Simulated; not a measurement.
# Structure: 1T-PtSe₂ 5 layers

1T-PtSe₂ 5 layers; a = 3.757 Å in the plane. The picture shows the structure after relaxing cell and atoms with PBE with D3(BJ) dispersion.

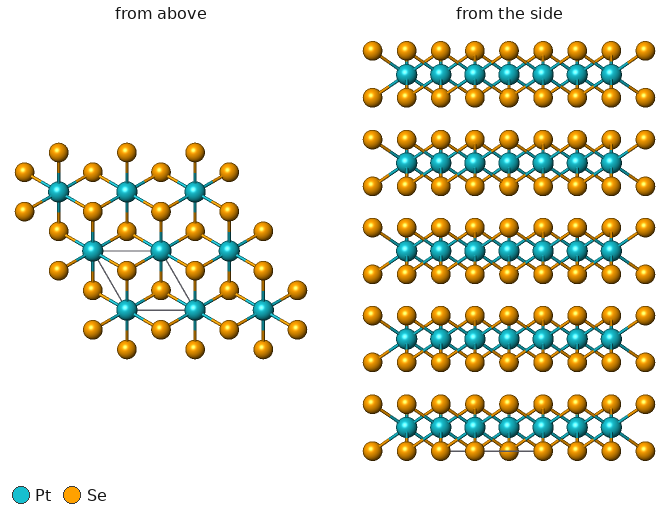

Five layers lie on one another. The gap between them, from the highest nuclei of one to the lowest of the next, measures 2.27 or 2.31 Å, and no bonds cross it. The closest atoms on its two sides are 3.17 Å apart. Around each Pt lie six Se, at the corners of a distorted octahedron, 2.52–2.53 Å away. Seen from above, the upper and lower neighbours of Pt show at different places, turned by about 60°, which tells the octahedron from a prism.

Cost of the run (cell relaxation, PBE-D3(BJ), PtSe2, 15 atoms, k-mesh 12×12×1, cutoff 420 eV): 24 min of wall time on 4 threads of Arm Neoverse N1, shared host.
